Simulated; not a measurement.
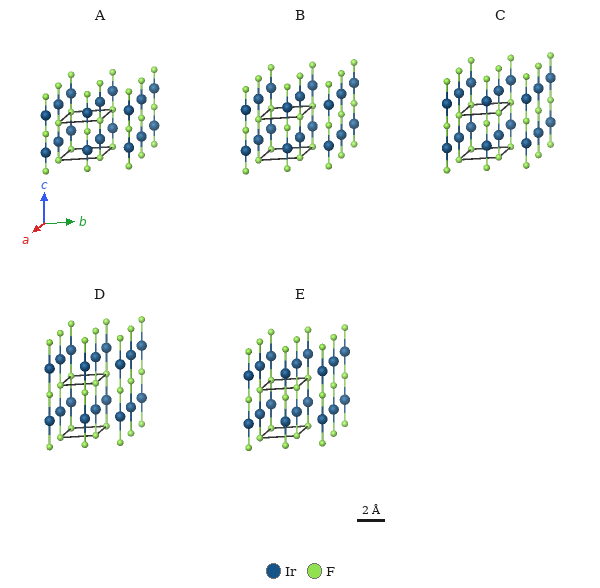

5 geometries from one relaxation of solid IrF (a generated structure, set up in P6/mmm) (coarse preliminary run), in shuffled order. A ball-and-stick model of the cell of the calculation, repeated 2 × 2 × 2 with one cell outlined, seen slightly off an axis.

Computed with DFT PBE, scalar-relativistic, plane waves, PAW. Settings: plane-wave cutoff 420 eV; k-point mesh 6 × 6 × 6; occupations gaussian; smearing width 0.1 eV; collinear spin; cell and atoms relaxed; force threshold 0.04 eV/Å; at most 70 steps.

Put them in the order of the run, from the start to the converged end.

Answer. A, B, C, E, D. They are steps 0, 2, 4, 6, 16, at +8072 meV per atom, +3473 meV per atom, +1348 meV per atom, +380 meV per atom relative to the last. The energy falls by 8072 meV per atom in 13 accepted moves (16 points after the start). All forces vanish by symmetry, so only the cell relaxes. The pressure goes from 286.53 to 0.00 GPa. At 3 points the geometry stayed and the basis and grid were re-selected for the new cell (energy shift of 178 meV per atom at most each time). The atoms keep their places relative to the cell (all moves are under 0.005 Å). Cell: a = b 3.175 → 2.699 Å (−15.0 %), c 2.887 → 4.045 Å (+40.1 %). Volume +1.2 %. Near-neighbour distances that change, for instance: F–Ir 1.443 → 2.023 Å, Ir–Ir 3.175 → 2.699 Å. The space group stays P6/mmm (No. 191). The program noted that the starting moments weren't kept. The run may lie on a higher electronic state than the lowest, so the end point isn't shown to be the ground-state structure. The run took 36 s on 1 thread of Arm Neoverse V2 (shared host), peak memory 0.28 GiB.
